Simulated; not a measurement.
**From the built cell to a ladder of functionals: random rock-salt alloy of LiF and LiH**

The script relaxes the structure on one functional and then asks how far other functionals disagree on that geometry.

Method: Kohn-Sham DFT, PBE, PAW set soft_1, plane waves; other functionals as single points.

## (1) Starting point

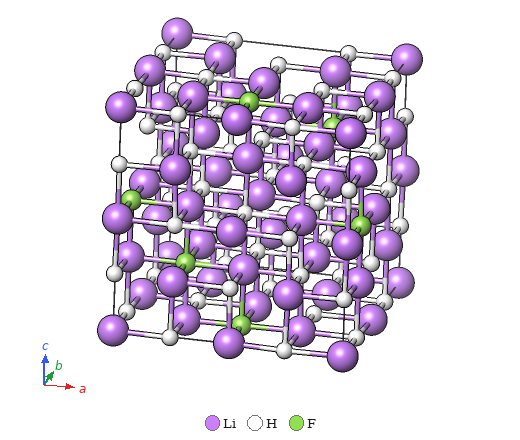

The starting structure, seen from a free direction (lithium purple, hydrogen white, fluorine green). Some periodic images of atoms are drawn too.

The cell holds 64 atoms: 32 Li, 28 H and 4 F. Cell: a = 8.152 Å, b = 8.152 Å, c = 8.152 Å, α = 90.0°, β = 90.0°, γ = 90.0°. Rock-salt LiF, 2 x 2 x 2 conventional cells, 28 of 32 F sites given to H at random (x = 0.875), lattice by Vegard's rule (a = 4.076 A); not relaxed, displaced by a Gaussian of 0.02 A.

## (2) Script and output

ASE makes the structure inside the script; the seeds are typed, so the same atoms come back each time. The cell is 8.1 Å or more across in its periodic directions, and the Γ point alone is taken as a first sampling. That is coarse for a crystal this narrow. Occupations are fixed because a gap is expected. The PAW files are read from a folder beside the script (unnamed code's set soft_1), and the density starts from superposed atoms. These files were made with PBE and serve the other functionals as an approximation. No cutoff is typed, so the potentials' recommended one is used (420 eV, 500 eV under r2SCAN). Relaxations have a force tolerance of 0.05 eV/Å and at most 150 steps, with the cell free. Other functionals then run as single points, where residual forces and pressure hint at how far their own minimum lies, scaled by the stiffness.

Contents of workflow.py:

```python
import time
import warnings
import numpy as np
from ase.build import bulk
from ase.neighborlist import neighbor_list
import dft as az

warnings.simplefilter("ignore", az.DeckWarning)
u = bulk('LiF', 'rocksalt', a=4.076, cubic=True)
atoms = u.repeat([2, 2, 2])
rng = np.random.default_rng(30101)
sites = rng.permutation([a.index for a in atoms if a.symbol == 'F'])
new = ['H'] * 28
for k, e in zip(sites, new): atoms[k].symbol = e
atoms.rattle(0.02, seed=30101)
atoms.wrap()
bond_cut = {('Li', 'H'): 2.31, ('Li', 'F'): 2.46}  # longest bond (A)
print(atoms.get_chemical_formula(), "-", len(atoms), "atoms; cell", atoms.cell.cellpar().round(3))

def setup(atoms):
    return (
        az.Crystal.from_ase(atoms)
        .calculation()
        .functional("pbe")
        .pseudopotentials("paw", paw={"folder": "./paw"}, xc_functional="pbe")
        .kpoints(1, 1, 1)
        .occupations("fixed")
    )

def relaxed(atoms):
    steps = []
    calc = setup(atoms).relax(force_tolerance=0.05, max_steps=150, cell=True).forces()
    keep = lambda event: steps.append(event["data"]) if event["event"] == "relax_step" and event["data"].get("accepted", True) else None
    try:
        az.Session.from_yaml(calc.to_yaml()).plan(threads=4).execute(on_event=keep)
    except az.NonConvergedError as error:
        print("relaxation stopped at the step limit:", str(error).split(". ")[0])
    final = atoms.copy()
    final.set_cell(steps[-1].get("cell_ang", atoms.cell))
    final.positions = steps[-1]["positions_ang"]
    print(f"{len(steps)} steps, energy change {steps[-1]['lagrangian_ev'] - steps[0]['lagrangian_ev']:+.3f} eV, largest force component {steps[-1]['allowed_force_max_ev_ang']:.3f} eV/A", flush=True)
    return final

def gap_of(report):
    e = np.concatenate(report["eigenvalues_ev"]); f = np.concatenate(report["occupations"])
    f = f / f.max()  # a half-filled level counts on both sides, so the gap is then zero
    return e[f > 0.3].max(), e[f < 0.7].min()

free = atoms.copy()
free.set_constraint()
before = setup(free).forces().band_table().stress().run(threads=4).report
start = time.time()
final = relaxed(atoms)
final.set_constraint()
print(f"relaxation took {time.time() - start:.0f} s; cell now", final.cell.cellpar().round(3))
after = setup(final).forces().band_table().stress().run(threads=4).report
print("              F (eV/atom)  largest force  gap (eV)  P (GPa)")
for name, r in (("as built", before), ("relaxed", after)):
    homo, lumo = gap_of(r)
    print(f"{name:12s} {r['free_energy_ev'] / len(atoms):12.5f} {np.linalg.norm(r['forces_ev_ang'], axis=1).max():14.3f} {max(lumo - homo, 0):9.3f} {np.trace(r['stress_gpa']) / 3:8.2f}")

def bonds(a):
    i, j, d = neighbor_list("ijd", a, bond_cut)
    pair = np.array(["-".join(sorted(p)) for p in zip(np.array(a.symbols)[i], np.array(a.symbols)[j])])
    return {str(p): (int((pair == p).sum() // 2), round(float(d[pair == p].mean()), 3), round(float(d[pair == p].std()), 3)) for p in sorted(set(pair))}

print("bonds as built (count, mean, spread):", bonds(atoms))
print("bonds relaxed:                       ", bonds(final))
print("other functionals on the relaxed geometry")
print("    functional  rms force (eV/A)  gap (eV)  P (GPa)  time (s)")
for xc, vdw in [("rpbe", None), ("pbe", "d4"), ("r2scan", "d4"), ("pbe0", None)]:
    start = time.time()
    try:
        r = setup(final).functional(xc, dispersion=vdw or 'none').forces().band_table().stress().run(threads=4).report
    except az.DftError as error:
        print(xc, 'failed:', str(error)[:110])
        continue
    homo, lumo = gap_of(r)
    print(f"{xc + ('+' + vdw if vdw else ''):>14s} {np.sqrt(np.mean(np.square(r['forces_ev_ang']))):17.3f} {max(lumo - homo, 0):9.3f} {np.trace(r['stress_gpa']) / 3:8.2f} {time.time() - start:9.1f}", flush=True)
```

Started as:

```bash
> python workflow.py
```

Log:

```text
H28F4Li32 - 64 atoms; cell [ 8.152  8.152  8.152 90.    90.    90.   ]
4 steps, energy change -0.111 eV, largest force component 0.001 eV/A
relaxation took 10 s; cell now [ 8.141  8.098  8.141 90.    89.944 90.001]
              F (eV/atom)  largest force  gap (eV)  P (GPa)
as built       -160.33073          0.177     3.480    -0.32
relaxed        -160.33247          0.002     3.501    -0.00
bonds as built (count, mean, spread): {'F-Li': (24, 2.04, 0.03), 'H-Li': (168, 2.038, 0.028)}
bonds relaxed:                        {'F-Li': (24, 2.03, 0.005), 'H-Li': (168, 2.032, 0.007)}
other functionals on the relaxed geometry
    functional  rms force (eV/A)  gap (eV)  P (GPa)  time (s)
          rpbe             0.015     3.678     1.82       3.0
        pbe+d4             0.002     3.501    -1.07       4.9
     r2scan+d4             0.020     4.160    -1.07      17.2
          pbe0             0.018     5.374    -0.81      30.9
```

It took 74 s on 4 threads of Arm Neoverse V1, shared host; peak memory 1.5 GiB.

## (3) What the run shows

Relaxation step 2 was tried and not accepted.

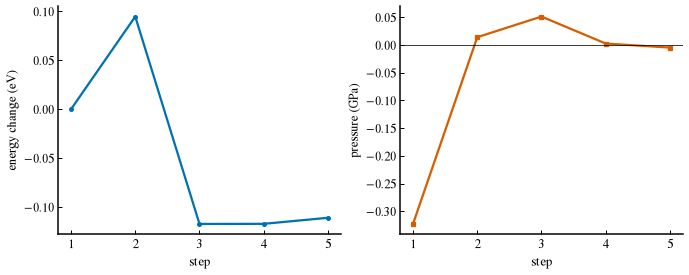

Energy and pressure along the relaxation.

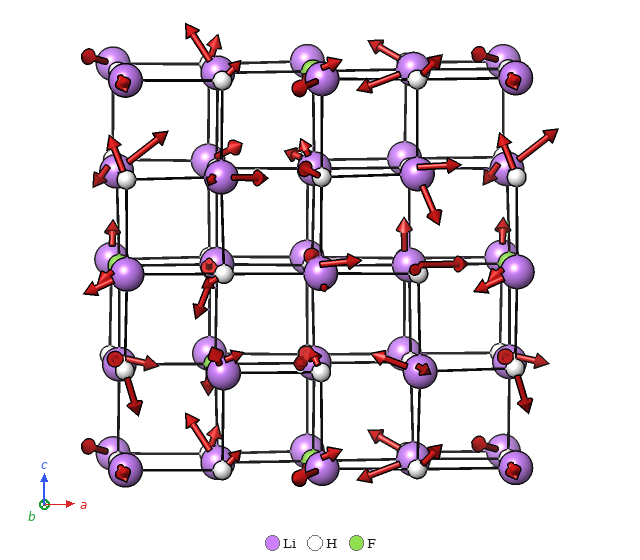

Displacements in the relaxation, exaggerated, measured against the changing cell; the longest in the cell stands for 0.07 Å. Drawn is a slice 4 Å thick, seen along the normal of the ac plane.

| cell as run | before | after | change |
| --- | --- | --- | --- |
| a (Å) | 8.152 | 8.141 | -0.1 % |
| b (Å) | 8.152 | 8.098 | -0.7 % |
| c (Å) | 8.152 | 8.141 | -0.1 % |
| β (°) | 90.00 | 89.94 | -0.1 % |
| volume (Å³/atom) | 8.46 | 8.39 | -0.9 % |

The atoms that moved most (Å, as changes of fractional coordinates times the final cell):

| atom | dx | dy | dz | length |
| --- | --- | --- | --- | --- |
| Li47 | 0.055 | 0.037 | -0.003 | 0.067 |
| Li33 | -0.028 | -0.050 | -0.006 | 0.058 |
| Li11 | 0.044 | 0.009 | 0.033 | 0.056 |
| Li17 | -0.029 | -0.041 | 0.011 | 0.051 |
| Li39 | -0.046 | 0.012 | -0.019 | 0.051 |
| Li45 | 0.016 | -0.025 | -0.041 | 0.051 |
| Li7 | -0.026 | 0.013 | 0.040 | 0.050 |
| Li15 | -0.017 | 0.005 | -0.046 | 0.049 |

These labels count atoms from 1, where the script counts from 0.

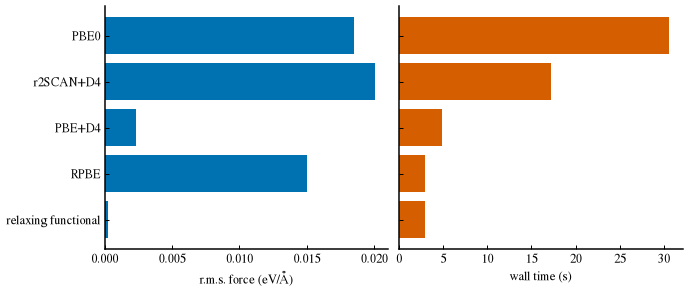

Residual force and time of each functional on the relaxed geometry.

## (4) Summary of results

```json
{"energy gained by relaxing": "1.73 meV/atom", "largest force": "0.18 → 0.0016 eV/Å", "gap on the mesh": "3.48 → 3.50 eV", "pressure": "-0.32 → 0.00 GPa", "residual force on the relaxed geometry": "0.0023 eV/Å (PBE+D4) to 0.020 eV/Å (r2SCAN+D4)", "gap under the other functionals": "3.50 eV (PBE+D4) to 5.37 eV (PBE0)", "pressure under the other functionals": "-1.1 GPa (PBE+D4) to 1.8 GPa (RPBE), against 0.0 GPa for the relaxing one"}
```

What this shows: Relaxing lowers the energy by 1.73 meV/atom over 4 accepted steps, the start counted, which includes undoing the random displacements of the start. The cell shrank by 0.9 % in volume. Mean bond lengths within the typed cutoffs (spread in brackets): F-Li 2.040 (0.030) → 2.030 (0.005) Å; H-Li 2.038 (0.028) → 2.032 (0.007) Å. Relaxing leaves the gap within 0.03 eV of its first value. On that geometry r2SCAN+D4 leaves the largest residual forces, 0.020 eV/Å r.m.s. against 2.6e-4 for the functional that relaxed it. The other functionals move the gap by up to 1.9 eV, against 0.021 eV for the relaxation. Part of the relaxation's effect on the gap and on the spread of bonds only undoes the random displacements. Unless the band edges fold onto the sampled k-points, the gap at this level is narrower than the printed one, by up to an eV in wide bands, and a small gap may close. Local and semilocal functionals put gaps too low. The files' partial waves and projectors were made with PBE, which enters the differences between functionals, as does r2SCAN's higher cutoff. The hybrid runs on one k-point, and its convergence with cell size wasn't tested, so its results are rough. The k-sampling is coarse for a crystal this narrow and wasn't tested: pressures can be off by a GPa or more, gaps can be off by tenths of an eV or more and small forces by their own size; differences on the same mesh are the more reliable part, a hybrid's apart. The cell was relaxed on a coarse mesh, which biases the volume. Notices that the program raised in these runs, those on memory apart (the script silences some of them): stress exchange threshold loose and stress SCF threshold loose.

[Logs are printed without paths, hosts, clocks, repeated set-up lines and the standing remarks that a program may print on its own settings, such as how far it seeks lower states.]

[Hosts, paths, dates, database ids (printed as entryN), source tags and the programs' standing remarks are cut or masked in the printed files.]

[Scripts of this kind were picked in part by their result: those with far moves, changed bonds, near-zero gaps or large misses at database cells are mostly left out.]
